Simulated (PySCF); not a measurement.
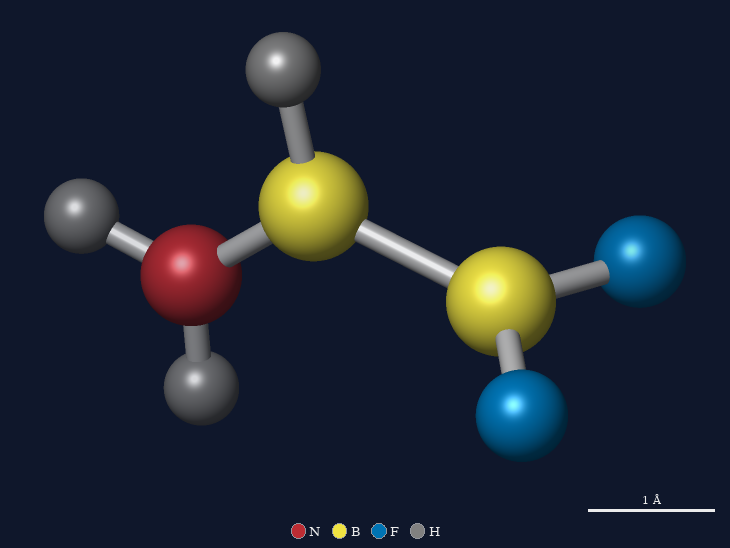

Count the atoms of each element.

Answer. B₂F₂H₃N, 8 atoms: 2 boron, 2 fluorine, 3 hydrogen and 1 nitrogen.

What is its SMILES?

Answer. NBB(F)F

The parts below concern this one geometry. Atoms keep their numbers from picture to picture. The computed structure is the end point of a PBE0-D3(BJ)/def2-SVP optimisation. No frequency run is at hand to confirm it as a minimum.

Geometry

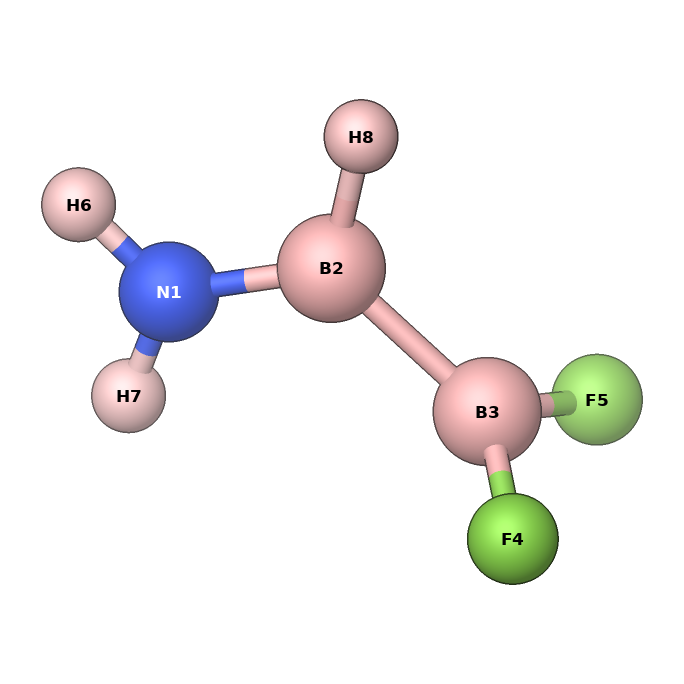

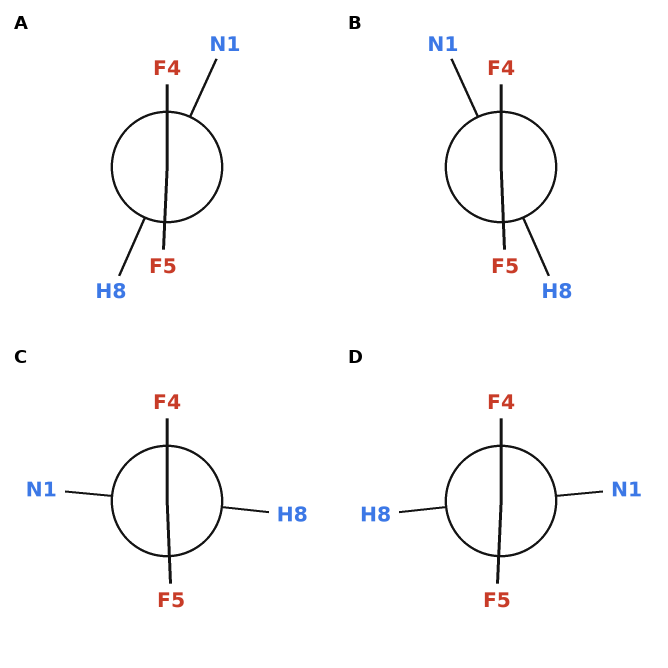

Atoms fade into the background with distance from the viewer. Bonds that would overlap in a projection are set slightly apart. No frequency run is at hand to confirm it as a minimum.

Which Newman projection shows the view along B3–B2, with B3 in front?

Answer. C. The torsion angle F4–B3–B2–N1 is −85°, about perpendicular.

Excitation

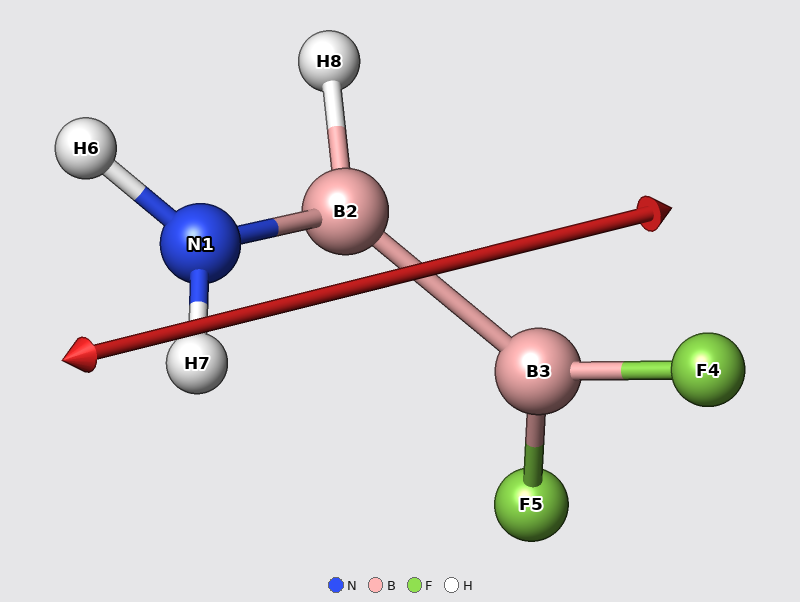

The double arrow shows the direction of the transition dipole to excited singlet state 4 (its length means nothing). No frequency run is at hand to confirm it as a minimum. Properties computed with TDDFT PBE0/def2-TZVP, vertical, gas phase, core orbitals frozen in the response (PySCF 2.14.0).

How is the transition polarised?

Answer. Nearly parallel to the N1–B2 bond.

Where does the transition lie, and how strong is it?

Answer. 8.07 eV (154 nm), oscillator strength 0.18, mainly HOMO−1 → LUMO+1 (weight 0.54); transition dipole 2.42 D.

Spin–spin coupling

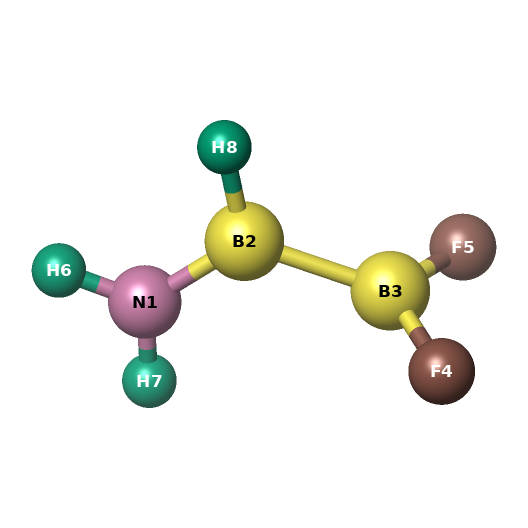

No frequency run is at hand to confirm it as a minimum. Level of theory: B3LYP/pcJ-2 indirect spin-spin coupling, non-relativistic, gas phase (PySCF 2.14.0). Isotopes: 11B, 19F, 1H, 15N.

Give the spin–spin coupling constants of these pairs, with the number of bonds between them: N1/H7, B3/F4, B2/F5, B2/H7, B3/H7, F4/H8, H7/H8.

```csv
pair,bonds apart,J (Hz)
"N1, H7",1,−86.6
"B3, F4",1,−181.3
"B2, F5",2,60.8
"B2, H7",2,1.5
"B3, H7",3,5.8
"F4, H8",3,5.3
"H7, H8",3,18.0
```

Density functionals are unreliable for couplings to fluorine, so those rows may be far off.

Quadrupole coupling

No frequency run is at hand to confirm it as a minimum. Electric field gradients from the ground-state density, PBE0/pcJ-1 (PySCF 2.14.0), non-relativistic apart from any core potentials.

Give the largest field-gradient component, the quadrupole coupling constant and the asymmetry for 14N at N1 (Q = 20.44 mb), 11B at B2 (Q = 40.59 mb), 11B at B3 (Q = 40.59 mb).

```
atom  V_zz (a.u.)  e²qQ/h (MHz)     η
  N1       −0.537         −2.58  0.73
  B2        0.408          3.89  0.19
  B3        0.356          3.39  0.76
```

Wall time of the runs with 8 atoms in the input: TDDFT PBE0/def2-TZVP, 11 s; PBE0/pcJ-1 indirect spin-spin coupling, 14 s; PBE0-D3(BJ)/def2-SVP geometry optimisation, 16 s; B3LYP/pcJ-2 indirect spin-spin coupling, 44 s. They ran on one thread of Arm Neoverse V2. This isn't a like-for-like benchmark. The hosts were shared with other jobs.
